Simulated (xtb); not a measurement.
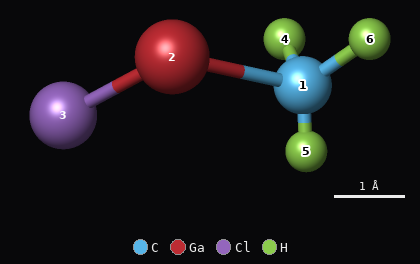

Figure 1. The starting structure (ball-and-stick view, seen at a tilt; atoms are numbered from 1 in the order of the input). Sticks mark near contacts. Bond lengths as drawn: Cl–Ga 2.04 Å, C–Ga 2.24 Å and C–H 0.95 to 1.29 Å.

**Geometry relaxation, with input and output: CH₃ClGa (part 1 of 3)**

CH₃ClGa, multiplicity 2, SMILES [CH3][Ga][Cl], computed with GFN2-xTB (xtb 6.7.1).

The atoms were displaced at random from an optimised geometry.

**The input (coord)**
```
$coord
     -0.651199622546      0.978934824340     -0.774296382304  c
      1.009812949216     -0.845520159941      2.667310630387  ga
      3.466834856455     -3.569617060373      1.486212905234  cl
     -1.766440392255     -0.709478776229     -1.391934468877  h
      0.733648373363      1.575672539974     -1.758938179540  h
     -2.416751843523      2.482552107182     -0.037945700582  h
$end
```

Hardware: 1 thread of Intel Xeon (Granite Rapids), 64 GiB of memory available, shared host.

Launch command:
```bash
xtb coord --gfn 2 -u 1 --opt extreme > out.txt
```

**The program's output**
```
* xtb version 6.7.1
   ID    Z sym.   atoms
    1    6 c      1
    2   31 ga     2
    3   17 cl     3
    4    1 h      4-6

           -------------------------------------------------
          |                Calculation Setup                |
           -------------------------------------------------

          program call               : xtb coord --gfn 2 -u 1 --opt extreme
          coordinate file            : coord
          omp threads                :                     1

           -------------------------------------------------
          |                 G F N 2 - x T B                 |
           -------------------------------------------------

      * Hamiltonian:
        H0-scaling (s, p, d)           1.850000    2.230000    2.230000
        zeta-weighting                 0.500000
      * Dispersion:
        s8                             2.700000
        a1                             0.520000
        a2                             5.000000
        s9                             5.000000
      * Repulsion:
        kExp                           1.500000    1.000000
        rExp                           1.000000
      * Coulomb:
        alpha                          2.000000
        third order                    shell-resolved
        anisotropic                    true
        a3                             3.000000
        a5                             4.000000
        cn-shift                       1.200000
        cn-exp                         4.000000
        max-rad                        5.000000

          ...................................................
          :                      SETUP                      :
          :.................................................:
          :  # basis functions                  27          :
          :  # atomic orbitals                  25          :
          :  # shells                           11          :
          :  # electrons                        17          :
          :  max. iterations                   250          :
          :  Hamiltonian                  GFN2-xTB          :
          :  restarted?                      false          :
          :  GBSA solvation                  false          :
          :  PC potential                    false          :
          :  electronic temp.          300.0000000     K    :
          :  accuracy                    1.0000000          :
          :  -> integral cutoff          0.2500000E+02      :
          :  -> integral neglect         0.1000000E-07      :
          :  -> SCF convergence          0.1000000E-05 Eh   :
          :  -> wf. convergence          0.1000000E-03 e    :
          :  Broyden damping             0.4000000          :
          :  net charge                          0          :
          :  unpaired electrons                  1          :
          ...................................................

 iter      E             dE          RMSdq      gap      omega  full diag
   1     -9.4390011 -0.943900E+01  0.104E+01    4.00       0.0  T
   2     -9.4519686 -0.129675E-01  0.647E+00    4.79       1.0  T
   3     -9.4524791 -0.510483E-03  0.483E+00    4.08       1.0  T
   4     -9.4711965 -0.187174E-01  0.387E-01    4.48       1.0  T
   5     -9.4713267 -0.130267E-03  0.222E-01    4.50       1.0  T
   6     -9.4713410 -0.143044E-04  0.111E-01    4.49       1.0  T
   7     -9.4713476 -0.654113E-05  0.884E-02    4.50       1.0  T
   8     -9.4713545 -0.693654E-05  0.313E-02    4.50       1.3  T
   9     -9.4713565 -0.201544E-05  0.209E-02    4.50       2.0  T
  10     -9.4713573 -0.768594E-06  0.653E-03    4.50       6.3  T
  11     -9.4713573  0.230483E-07  0.361E-03    4.50      11.3  T
  12     -9.4713573 -0.589578E-07  0.844E-04    4.50      48.4  T
  13     -9.4713573 -0.423320E-09  0.344E-04    4.50     118.6  T

   *** convergence criteria satisfied after 13 iterations ***

         #    Occupation            Energy/Eh            Energy/eV
      -------------------------------------------------------------
         1        2.0000           -1.0450890             -28.4383
       ...           ...                  ...                  ...
         3        2.0000           -0.5150435             -14.0150
         4        2.0000           -0.4932764             -13.4227
         5        2.0000           -0.4666320             -12.6977
         6        2.0000           -0.4329351             -11.7808
         7        2.0000           -0.4325648             -11.7707
         8        2.0000           -0.4088656             -11.1258
         9        1.0000           -0.3337088              -9.0807 (HOMO)
        10                         -0.1684386              -4.5834 (LUMO)
        11                         -0.0993451              -2.7033
        12                         -0.0697784              -1.8988
        13                         -0.0431634              -1.1745
        14                         -0.0053482              -0.1455
       ...                                ...                  ...
        25                          1.3255282              36.0695
      -------------------------------------------------------------
                  HL-Gap            0.1652702 Eh            4.4972 eV
             Fermi-level           -0.3111805 Eh           -8.4677 eV

 SCC (total)                   0 d,  0 h,  0 min,  0.003 sec
 SCC setup                      ...        0 min,  0.000 sec (  2.119%)
 Dispersion                     ...        0 min,  0.000 sec (  0.738%)
 classical contributions        ...        0 min,  0.000 sec (  0.318%)
 integral evaluation            ...        0 min,  0.001 sec ( 18.628%)
 iterations                     ...        0 min,  0.001 sec ( 53.300%)
 molecular gradient             ...        0 min,  0.001 sec ( 23.175%)
 printout                       ...        0 min,  0.000 sec (  1.510%)

         :::::::::::::::::::::::::::::::::::::::::::::::::::::
         ::                     SUMMARY                     ::
         :::::::::::::::::::::::::::::::::::::::::::::::::::::
         :: total energy              -9.400385437267 Eh    ::
         :: gradient norm              0.233067072243 Eh/a0 ::
         :: HOMO-LUMO gap              4.497231074800 eV    ::
         ::.................................................::
         :: SCC energy                -9.471357154710 Eh    ::
         :: -> isotropic ES            0.008854242365 Eh    ::
         :: -> anisotropic ES          0.001917677770 Eh    ::
         :: -> anisotropic XC          0.003373491955 Eh    ::
         :: -> dispersion             -0.002748158814 Eh    ::
         :: repulsion energy           0.070971717444 Eh    ::
         :: add. restraining           0.000000000000 Eh    ::
         :: total charge              -0.000000000000 e     ::
         :::::::::::::::::::::::::::::::::::::::::::::::::::::

      -----------------------------------------------------------
     |                   =====================                   |
     |                        A N C O P T                        |
     |                   =====================                   |
     |               Approximate Normal Coordinate               |
     |                Rational Function Optimizer                |
      -----------------------------------------------------------
      -----------------------------------------------------------
     |                   =====================                   |
     |                        A N C O P T                        |
     |                   =====================                   |
     |               Approximate Normal Coordinate               |
     |                Rational Function Optimizer                |
      -----------------------------------------------------------

          ...................................................
          :                      SETUP                      :
          :.................................................:
          :   optimization level           extreme          :
          :   max. optcycles                   200          :
          :   ANC micro-cycles                  20          :
          :   degrees of freedom                12          :
          :.................................................:
          :   RF solver                   davidson          :
          :   write xtbopt.log                true          :
          :   linear?                        false          :
          :   energy convergence         0.5000000E-07 Eh   :
          :   grad. convergence          0.5000000E-04 Eh/α :
          :   maxmium RF displ.          1.0000000          :
          :   Hlow (freq-cutoff)         0.1000000E-01      :
          :   Hmax (freq-cutoff)         5.0000000          :
          :   S6 in model hess.         20.0000000          :
          ...................................................

generating ANC from exact Hessian ...
Using Lindh-Hessian (1995)
 Shifting diagonal of input Hessian by    9.6823531496313849E-003
 Lowest  eigenvalues of input Hessian
    0.000000    0.000000    0.000000    0.000000    0.000000    0.000000
    0.010000    0.011417    0.013770    0.018138    0.038736    0.071559
    0.140109    0.200733    0.333862    0.409778    0.839822    1.449993
 Highest eigenvalues
    0.140109    0.200733    0.333862    0.409778    0.839822    1.449993

........................................................................
.............................. CYCLE    1 ..............................
........................................................................

 iter      E             dE          RMSdq      gap      omega  full diag
   1     -9.4713573 -0.947136E+01  0.277E-04    4.50       0.0  T
   2     -9.4713573 -0.432170E-10  0.366E-04    4.50     111.6  T
   3     -9.4713573 -0.125301E-09  0.216E-04    4.50     188.9  T
     SCC iter.                  ...        0 min,  0.000 sec
     gradient                   ...        0 min,  0.001 sec
 * total energy  :    -9.4003854 Eh     change       -0.2161062E-09 Eh
   gradient norm :     0.2330670 Eh/α   predicted     0.0000000E+00 (-100.00%)
   displ. norm   :     0.2886411 α      lambda       -0.4883641E-01
   maximum displ.:     0.1439479 α      in ANC's #12, #7, #9, ...

........................................................................
.............................. CYCLE    2 ..............................
........................................................................

 iter      E             dE          RMSdq      gap      omega  full diag
   1     -9.4853487 -0.948535E+01  0.108E+00    4.53       0.0  T
   2     -9.4854280 -0.793168E-04  0.603E-01    4.51       1.0  T
   3     -9.4854405 -0.125239E-04  0.149E-01    4.49       1.0  T
   4     -9.4854382  0.234300E-05  0.742E-02    4.50       1.0  T
   5     -9.4854432 -0.507063E-05  0.298E-02    4.49       1.4  T
   6     -9.4854436 -0.420017E-06  0.104E-02    4.49       3.9  T
   7     -9.4854438 -0.134478E-06  0.673E-03    4.49       6.1  T
   8     -9.4854439 -0.842425E-07  0.375E-03    4.49      10.9  T
   9     -9.4854439 -0.171895E-07  0.228E-03    4.49      17.9  T
  10     -9.4854439 -0.419084E-08  0.263E-04    4.49     155.2  T
  11     -9.4854439 -0.111651E-09  0.124E-04    4.49     328.3  T
     SCC iter.                  ...        0 min,  0.001 sec
     gradient                   ...        0 min,  0.001 sec
 * total energy  :    -9.4323436 Eh     change       -0.3195820E-01 Eh
   gradient norm :     0.0687146 Eh/α   predicted    -0.2645257E-01 ( -17.23%)
   displ. norm   :     0.2438624 α      lambda       -0.1035173E-01
   maximum displ.:     0.1216105 α      in ANC's #2, #7, #10, ...

........................................................................
.............................. CYCLE    3 ..............................
........................................................................
```

Run time: the xtb run behind this (6 atoms in its input) took 0.05 s on one thread of Intel Xeon 6975P-C (Granite Rapids). The machine was shared with other jobs.
